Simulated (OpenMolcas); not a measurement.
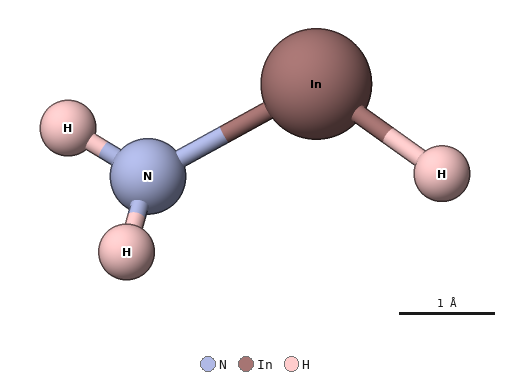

**Figure 1.** The structure (ball-and-stick view, seen at a tilt). Sticks mark near contacts.

## InNH3: single-point calculation (part 1 of 4)

The run: single-point calculation of InNH3, multiplicity 2, SMILES [NH2][InH]. Method and program: HF/ANO-RCC-MB, ROHF, DKH2 (OpenMolcas 26.06).

The geometry comes from this level: PBE0-D4/def2-TZVP.

The input:
```
* H3InN Hartree-Fock

&gateway
 coord
 5
 angstrom
 N       -0.299400      -0.736500       0.264700
 In       0.846600       0.946400       0.296000
 H       -0.846800      -0.960800      -0.554700
 H        0.017600      -1.585600       0.707600
 H        0.331900       2.262600      -0.755100
 basis=ANO-RCC-MB
 group=NoSym

&seward

&scf
 uhf
 spin=2
 prorbitals=1 1

&rasscf
 fileorb=$Project.UnaOrb
 spin=2
 nactel=1 0 0
 inactive=29
 ras2=1
 outorbitals=Canonical
 orblisting=Few
```

Run on 1 thread of Intel Xeon (Granite Rapids), 64 GiB of memory available, shared host.

Command:
```bash
export MOLCAS_MEM=1860
pymolcas step1.input > step1.log
```

What the program printed:
```
--- Start Module: gateway ---

                                              &GATEWAY

                       available to each process: 1.9 GB of memory, 1 thread

++    Symmetry information:
      ---------------------

                    Character Table for C1

                             E
                    a        1  x, y, xy, Rz, z, xz, Ry, yz, Rx, I
--

++    Basis set information:
      ----------------------

      Basis set label: N.ANO-RCC...2S1P.

      Electronic valence basis set:
      ------------------
      Associated Effective Charge   7.000000 au
      Associated Actual Charge      7.000000 au
      Nuclear Model: Point charge

      Shell  nPrim  nBasis  Cartesian Spherical Contaminant
         s      14       2        X
         p       9       1        X

      Basis set label: IN.ANO-RCC...5S4P2D.

      Electronic valence basis set:
      ------------------
      Associated Effective Charge  49.000000 au
      Associated Actual Charge     49.000000 au
      Nuclear Model: Point charge

      Shell  nPrim  nBasis  Cartesian Spherical Contaminant
         s      22       5        X
         p      19       4        X
         d      13       2                 X

      Basis set label: H.ANO-RCC...1S.

      Electronic valence basis set:
      ------------------
      Associated Effective Charge   1.000000 au
      Associated Actual Charge      1.000000 au
      Nuclear Model: Point charge

      Shell  nPrim  nBasis  Cartesian Spherical Contaminant
         s       8       1        X
--

++    Molecular structure info:
      -------------------------

                    ************************************************
                    **** Cartesian Coordinates / bohr, angstrom ****
                    ************************************************

     Center  Label                x              y              z                     x              y              z
        1      N1              -0.565784      -1.391783       0.500211             -0.299400      -0.736500       0.264700
        2      IN2              1.599842       1.788437       0.559359              0.846600       0.946400       0.296000
        3      H3              -1.600220      -1.815649      -1.048231             -0.846800      -0.960800      -0.554700
        4      H4               0.033259      -2.996350       1.337170              0.017600      -1.585600       0.707600
        5      H5               0.627200       4.275694      -1.426932              0.331900       2.262600      -0.755100

                    ***************************************
                    *    InterNuclear Distances / bohr    *
                    ***************************************

               1 N1            2 IN2           3 H3            4 H4            5 H5
    1 N1       0.000000
    2 IN2      3.848017        0.000000
    3 H3       1.909814        5.080765        0.000000
    4 H4       1.906302        5.094444        3.122891        0.000000
    5 H5       6.103883        3.328338        6.496867        7.802285        0.000000

                    *******************************************
                    *    InterNuclear Distances / angstrom    *
                    *******************************************

               1 N1            2 IN2           3 H3            4 H4            5 H5
    1 N1       0.000000
    2 IN2      2.036283        0.000000
    3 H3       1.010630        2.688625        0.000000
    4 H4       1.008772        2.695863        1.652563        0.000000
    5 H5       3.230036        1.761281        3.437994        4.128791        0.000000

                    **************************************
                    *    Valence Bond Angles / degree    *
                    **************************************
                          Atom centers                 Phi
                      3 H3       1 N1       4 H4       109.84
--

            Nuclear Potential Energy            132.20784322 au

--- Stop Module: gateway /rc=_RC_ALL_IS_WELL_ ---

--- Start Module: seward ---

                                              &SEWARD

                       available to each process: 1.9 GB of memory, 1 thread

               SEWARD will generate:
                  Multipole Moment integrals up to order  2
                  Kinetic Energy integrals
                  Nuclear Attraction integrals (point charge)
                  One-Electron Hamiltonian integrals
                  Velocity integrals
                  Relativistic Douglas-Kroll-Hess integrals:
                    - Parametrization         : EXP
                    - DKH order of Hamiltonian: 2
                    - DKH order of Properties : 0
                         - multipole moment operators
                         - electric potential operators
                         - contact operators
                  Orbital angular momentum around (  1.3261   1.4058   0.5316 )
                  Velocity quadrupole around (  1.3261   1.4058   0.5316 )
                  Atomic mean-field integrals
                  Two-Electron Repulsion integrals

                   Integrals are discarded if absolute value <: 1.00E-14
                   Integral cutoff threshold is set to       <: 1.00E-16

            Nuclear Potential Energy            132.20784322 au

      Basis set specifications :
      Symmetry species         a
      Basis functions           35

--- Stop Module: seward /rc=_RC_ALL_IS_WELL_ ---
--- Module seward spent 2 seconds ---

--- Start Module: scf ---

                                                &SCF

                       available to each process: 1.9 GB of memory, 1 thread

++    Input section:
      --------------

      Header of the integral files:

      Cartesian coordinates in angstrom:
      -----------------------------------------------------
      No.  Label        X            Y            Z
      -----------------------------------------------------
       1   N1        -0.29940000  -0.73650000   0.26470000
       2   IN2        0.84660000   0.94640000   0.29600000
       3   H3        -0.84680000  -0.96080000  -0.55470000
       4   H4         0.01760000  -1.58560000   0.70760000
       5   H5         0.33190000   2.26260000  -0.75510000
      -----------------------------------------------------
      Nuclear repulsion energy =  132.20784322
--

++    Orbital specifications:
      -----------------------

      Symmetry species               1
                                     a
      Frozen orbitals                0
      Occupied orbitals alpha       30
      Occupied orbitals beta        29
      Secondary orbitals alpha       5
      Secondary orbitals beta        6
      Deleted orbitals               0
      Total number of orbitals      35
      Number of basis functions     35
--

      Molecular charge                           0.000

++    Optimization specifications:
      ----------------------------

      SCF Algorithm: Conventional USCF
      D(i)-D(i-1) density differences are used
      Number of density matrices in core                 5
      Maximum number of NDDO SCF iterations            400
      Maximum number of HF SCF iterations              400
      Threshold for SCF energy change             1.00E-09
      Threshold for density matrix                1.00E-04
      Threshold for Fock matrix                   1.50E-04
      Threshold for linear dependence             1.00E-09
      Threshold at which DIIS is turned on        1.50E-01
      Maximum depth in the DIIS procedure                5
      Maximum depth in the BFGS Hessian update          30
      Threshold at which QNR/C2DIIS is turned on  7.50E-02
      Threshold for Norm(delta) (QNR/C2DIIS)      1.00E-03
      All orbitals punched on: UHFORB
--

      Input vectors read from INPORB
      Orbital file label: *Guess orbitals

++ Convergence information
                               UHF SCF        iterations: Energy and convergence statistics

Iter     Tot. SCF        One-elec.       Two-elec.     Energy      Max Dij or  Max Fij      DNorm      TNorm      AccCon     Time
         Energy          Energy          Energy        Change      Delta Norm                                                in Sec.

 The total and one-electron energies are shifted by a value of      5000. a.u.

   1  -932.995600573 -3430.954633135  2365.751189339   0.00E+00    4.04E-01*   1.48E-01*    1.08E+01   5.25E+02   None         0.
   2  -933.138180871 -3430.100668257  2364.754644164  -1.43E-01*   1.99E-01*   7.63E-02*    1.83E+00   5.25E+02   EDIIS        0.
   3  -933.161455957 -3431.196305012  2365.827005833  -2.33E-02*   1.02E-01*   4.34E-02*    7.01E-01   5.25E+02   EDIIS        0.
   4  -933.167460018 -3430.491061499  2365.115758258  -6.00E-03*   2.87E-02*   1.45E-02*    4.52E-01   5.25E+02   c2DIIS       0.
   5  -933.170232161 -3430.721295995  2365.343220611  -2.77E-03*   2.35E-02*   3.77E-03*    8.92E-02   5.25E+02   QNRc2DIIS    0.
   6  -933.170353428 -3430.705510323  2365.327313673  -1.21E-04*   3.00E-02*   1.75E-03*    4.58E-02   5.25E+02   QNRc2DIIS    0.
   7  -933.170404164 -3430.710529281  2365.332281894  -5.07E-05*   2.33E-03*   5.79E-04*    5.47E-02   5.25E+02   QNRc2DIIS    0.
   8  -933.170406479 -3430.707852163  2365.329602462  -2.32E-06*   4.18E-03*   2.23E-04*    3.87E-03   5.25E+02   QNRc2DIIS    0.
   9  -933.170407820 -3430.710310255  2365.332059213  -1.34E-06*   2.18E-03*   7.10E-05     6.99E-03   5.25E+02   QNRc2DIIS    0.
  10  -933.170407994 -3430.710634596  2365.332383379  -1.74E-07*   1.99E-04    1.86E-05     3.40E-03   5.25E+02   QNRc2DIIS    0.
  11  -933.170408001 -3430.710804824  2365.332553600  -7.07E-09*   2.25E-04    1.13E-05     3.17E-04   5.25E+02   QNRc2DIIS    0.
  12  -933.170408005 -3430.710990228  2365.332739001  -3.38E-09*   9.31E-05    4.73E-06     3.42E-04   5.25E+02   QNRc2DIIS    0.
  13  -933.170408005 -3430.711039467  2365.332788240  -7.14E-10    7.04E-05    3.22E-06     1.50E-04   5.25E+02   QNRc2DIIS    0.

       Convergence after  13 Iterations
--

 *****************************************************************************************************************************
 *                                             SCF/KS-DFT Program, Final results                                             *
 *                                                       Final Results                                                       *
 *****************************************************************************************************************************

::    Total SCF energy                              -5933.1704080053
      One-electron energy                           -8430.7110394672
      Two-electron energy                            2365.3327882395
      Nuclear repulsion energy                        132.2078432224
      Kinetic energy (interpolated)                  6799.6522826024
      Virial theorem                                    0.8725696788
      Total spin, S(S+1)                                0.7565358277
      Total spin, S                                     0.5032625916
      Max non-diagonal density matrix element           0.0000307697
      Max non-diagonal Fock matrix element              0.0000055460

      All orbitals with orbital energies smaller than  E(LUMO)+0.5 are printed

++    Molecular orbitals:
      -------------------

      Title: UHF orbitals (alpha)

      Molecular orbitals for symmetry species 1: a

          Some orbital energies have been scaled by powers of 10, the power is written right after the orbital index

          Orbital            1 (1)     2         3         4         5         6         7         8         9        10
          Energy         -103.1435 -157.8304 -141.5342 -141.5342 -141.5332  -31.4188  -25.9305  -25.9290  -25.9265  -17.3790
          Occ. No.          1.0000    1.0000    1.0000    1.0000    1.0000    1.0000    1.0000    1.0000    1.0000    1.0000

          Orbital           11        12        13        14        15        16        17        18        19        20
          Energy          -17.3786  -17.3772  -17.3753  -17.3751  -15.4505   -5.3431   -3.6216   -3.6202   -3.6159   -1.1035
          Occ. No.          1.0000    1.0000    1.0000    1.0000    1.0000    1.0000    1.0000    1.0000    1.0000    1.0000

          Orbital           21        22        23        24        25        26        27        28        29        30
          Energy           -1.0571   -1.0537   -1.0512   -1.0501   -1.0212   -0.6129   -0.5704   -0.4485   -0.3853   -0.2908
          Occ. No.          1.0000    1.0000    1.0000    1.0000    1.0000    1.0000    1.0000    1.0000    1.0000    1.0000

          Orbital           31        32        33
          Energy            0.0469    0.2134    0.3032
          Occ. No.          0.0000    0.0000    0.0000

--

++    Static properties:
      ------------------

      LoProp Charges per center

                   N1       IN2      H3       H4       H5
      Nuclear      7.0000  49.0000   1.0000   1.0000   1.0000
      Electronic  -7.5390 -48.6593  -0.8565  -0.8573  -1.0879

      Total       -0.5390   0.3407   0.1435   0.1427  -0.0879
--

      All orbitals with orbital energies smaller than  E(LUMO)+0.5 are printed

++    Molecular orbitals:
      -------------------

      Title: UHF orbitals (beta)

      Molecular orbitals for symmetry species 1: a

          Some orbital energies have been scaled by powers of 10, the power is written right after the orbital index

          Orbital            1 (1)     2         3         4         5         6         7         8         9        10
          Energy         -103.1434 -157.8292 -141.5337 -141.5326 -141.5324  -31.4166  -25.9292  -25.9262  -25.9257  -17.3778
          Occ. No.          1.0000    1.0000    1.0000    1.0000    1.0000    1.0000    1.0000    1.0000    1.0000    1.0000

          Orbital           11        12        13        14        15        16        17        18        19        20
          Energy          -17.3774  -17.3767  -17.3745  -17.3742  -15.4475   -5.3365   -3.6181   -3.6143   -3.6112   -1.0949
          Occ. No.          1.0000    1.0000    1.0000    1.0000    1.0000    1.0000    1.0000    1.0000    1.0000    1.0000

          Orbital           21        22        23        24        25        26        27        28        29        30
          Energy           -1.0505   -1.0480   -1.0466   -1.0426   -1.0148   -0.6085   -0.5316   -0.4124   -0.3756    0.0301
          Occ. No.          1.0000    1.0000    1.0000    1.0000    1.0000    1.0000    1.0000    1.0000    1.0000    0.0000

          Orbital           31        32        33
          Energy            0.0722    0.2385    0.3577
          Occ. No.          0.0000    0.0000    0.0000

--

++    Molecular charges:
      ------------------

      Mulliken charges per centre and basis function type
      ---------------------------------------------------
```

The OpenMolcas run behind this (5 atoms in its input) took 4.2 s (wall time) on one thread of Intel Xeon 6975P-C (Granite Rapids). The machine was shared with other jobs.
